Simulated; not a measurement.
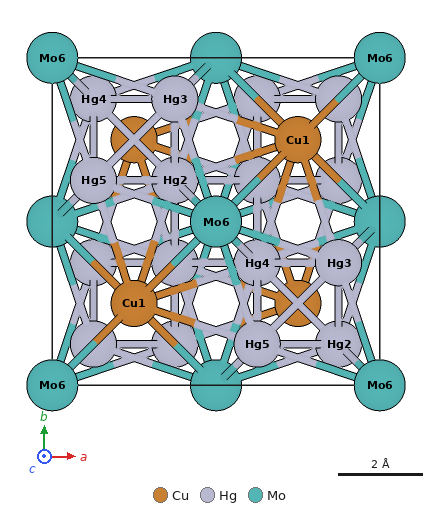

This is the input geometry for a relaxation of a crystal of CuHg$_{4}$Mo (built on the HoCdCu4 type) (coarse preliminary run). A ball-and-stick model of the conventional cell (4 times the calculation's cell), seen along the c axis. Lengths and directions refer to the drawn axes.

Case: HoCdCu4 type (F-43m, No. 216).

Theory: DFT PBE, scalar-relativistic, plane waves, PAW.

Input file:
```yaml
crystal:
  lattice:
    - [0.0, 3.9074429392, 3.9074429392]
    - [3.9074429392, 0.0, 3.9074429392]
    - [3.9074429392, 3.9074429392, 0.0]
  atoms:
    - { symbol: Cu, position: [0.25, 0.25, 0.25] }
    - { symbol: Hg, position: [0.62577, 0.12269, 0.62577] }
    - { symbol: Hg, position: [0.62577, 0.62577, 0.12269] }
    - { symbol: Hg, position: [0.62577, 0.62577, 0.62577] }
    - { symbol: Hg, position: [0.12269, 0.62577, 0.62577] }
    - { symbol: Mo, position: [0.0, 0.0, 0.0] }
basis:
  ecutwfc: 420
kpoints:
  mp_grid: { grid: [4, 4, 4] }
hamiltonian:
  xc: pbe
scf:
  occupations: { method: gaussian, width: 0.1 }
  lower_state_search: "off"
output:
  forces: true
  stress: true
  eigenvalues: true
relax:
  adjacent_minimum: "off"
  f_tol: 0.04
  max_steps: 70
  cell: { stress_tol: 0.4 }
```

Run as
```bash
dft run input.yaml --threads 1 --pin off --max-ram 2560MiB --backend cpu --events-out ev --progress --plain --runs-dir out
```

Question: Predict the outcome.

Answer: After 3 accepted moves (4 points after the start) the energy has fallen by 16.8 meV per atom. The largest force component goes from 0.16 to 0.00067 eV/Å. Pressure: 5.07 GPa at the start and −0.05 GPa at the end. At 1 point the geometry stayed and the basis and grid were re-selected for the new cell (energy shift of 0.4 meV per atom at most each time). The largest moves relative to the cell, 0.006 Å, are those of Hg2, Hg3, Hg4 and Hg5. Hg4 goes along [−1 1 −1]. Cu and Mo stay in place. Cell: a = b = c 7.815 → 7.958 Å (+1.8 %). Volume +5.6 %. Some distances before and after: Cu1–Mo6 3.384 → 3.446 Å, Hg2–Mo6 3.238 → 3.298 Å, Hg2–Hg3 2.746 → 2.806 Å, Cu1–Hg2 3.242 → 3.300 Å. The space group stays F-43m (No. 216).

Step by step:

| step | E − E(0), meV/atom | largest force component, eV/Å | pressure, GPa | volume, Å³/atom | note |
| --- | --- | --- | --- | --- | --- |
| 0 | 0.00 | 0.1616 | 5.07 | 19.886 |  |
| 1 | -7.39 | 0.2039 | -2.72 | 21.813 |  |
| 2 | -16.25 | 0.0151 | -0.44 | 21.108 |  |
| 3 | -16.46 | 0.0007 | -0.03 | 20.998 |  |
| 4 | -16.85 | 0.0007 | -0.05 | 20.998 | same geometry, new basis |

The structure at the end:

```xyz
6
Lattice="0.0000 3.9789 3.9789 3.9789 0.0000 3.9789 3.9789 3.9789 0.0000" Properties=species:S:1:pos:R:3 pbc="T T T"
Cu    1.9895    1.9895    1.9895
Hg    2.9815    4.9763    2.9815
Hg    2.9815    2.9815    4.9763
Hg    4.9763    4.9763    4.9763
Hg    4.9763    2.9815    2.9815
Mo    7.9578    7.9578    7.9578
```

After the run, drawn alike:

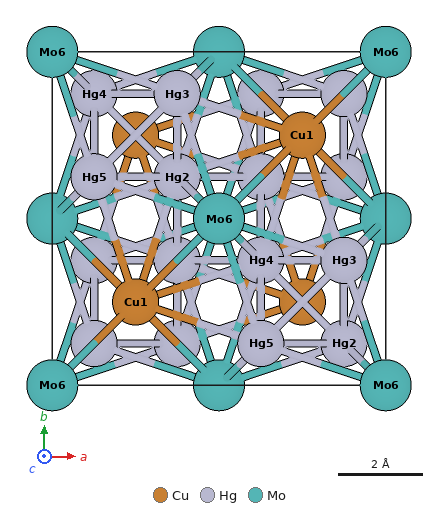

Run time: the PBE cell relaxation behind this (6 atoms in its input) took 26 s on one thread of Arm Neoverse V2, with a peak memory of 0.41 GiB. The host was shared, so the time is rough. The program was a development build.
